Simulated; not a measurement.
**GeNH2: single-point calculation**

GeNH2, multiplicity 2, computed with wB97M-V/def2-TZVP, UKS.

The geometry was optimised with PBE0/def2-SVP.

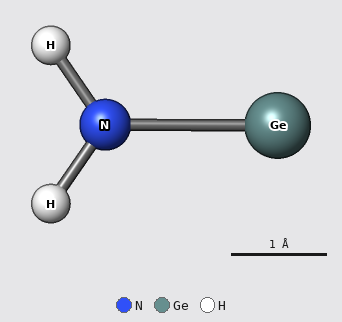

Fig. 1: The input geometry (ball-and-stick view, seen on its broad side). Sticks mark near contacts. Bond lengths as drawn: Ge–N 1.82 Å and H–N 1.02 Å.

Input file:
```yaml
crystal:
  periodic: [false, false, false]
  atoms:
    - symbol: N
      position_ang: [-1.185713, 0.072983, -0.686904]
    - symbol: Ge
      position_ang: [-0.057512, -1.220320, -0.094818]
    - symbol: H
      position_ang: [-2.051485, -0.107427, -1.188602]
    - symbol: H
      position_ang: [-1.032389, 1.069965, -0.559076]
basis:
  gaussian:
    orbitals: def2-TZVP
magnetization:
  spin_polarized: true
  initial_magnetization: 1
hamiltonian:
  xc: {name: wB97M-V}
```

Hardware: 1 thread of Arm Neoverse V1, 24 GiB of memory available, shared host.

Run as:
```bash
dft run input.yaml --threads 1 --pin off --max-ram 3480MiB --events-out events.jsonl --progress --plain --runs-dir runs
```

Output:
```
Functional definition: wB97M-V
  name "wB97M-V"
  parameter omega = 0.3/bohr
  parameter cx = 0.15
  parameter cx01 = 1.007
  parameter cx10 = 0.259
  parameter css00 = 0.443
  parameter css04 = -1.437
  parameter css10 = -4.535
  parameter css20 = -3.390
  parameter css43 = 4.278
  parameter cos00 = 1.000
  parameter cos10 = 1.358
  parameter cos20 = 2.924
  parameter cos21 = -8.812
  parameter cos60 = -1.390
  parameter cos61 = 9.142
  parameter b = 6.0
  parameter c = 0.01
  gx(w, u) = 1 - cx + cx01*u + cx10*w
  gss(w, u) = css00 + css04*u^4 + css10*w + css20*w^2 + css43*w^4*u^3
  gos(w, u) = cos00 + cos10*w + (cos20 + cos21*u)*w^2 + (cos60 + cos61*u)*w^6
  exchange = spin_sum(e_x_unif_sr(omega)*gx(b97_w, b97_u_x)) + cx*exact_x_sr(omega) + exact_x_lr(omega)
  correlation = spin_sum(e_c_pw_mod_same_spin*gss(b97_w, b97_u_same))
      + integral(e_c_pw_mod_opposite_spin*gos(b97_w_opposite, b97_u_opposite)) + vv10(b, c)
629 factors; their error is unknown
134 factors; integrals over basis functions are off by at most 6.5e-5 eV
mean field evaluation 1: about -58032.0134 eV, gradient 3.6e1 eV
mean field evaluation 2: about -58028.6660 eV, gradient 4.5e1 eV
mean field evaluation 4: about -58036.8500 eV, gradient 9.4e-1 eV
mean field evaluation 8: about -58037.0143 eV, gradient 3.8e-2 eV
mean field evaluation 16: about -58037.0143 eV, gradient 4.6e-5 eV
mean field -58037.01434114 eV, -2132.8209381358 hartree, gradient 4.6e-5 eV, S^2 0.753384; 2 other end points of the search recorded, 0 dependent functions left out
reference -58037.01437140 eV, -2132.8209392477 hartree; 21, 20 occupied and 70, 71 virtual orbitals, 629 factors
Total energy: -58037.01437140 eV, -2132.8209392477 hartree
```

Summary:

| quantity | value |
| --- | --- |
| outcome | converged |
| total energy | −2132.820939 hartree |
| basis functions | 91 |
| ⟨S²⟩ | 0.753 |
| SCF solution under orbital rotations | stable |
| wall time | 16 s |
| peak memory | 0.27 GiB |
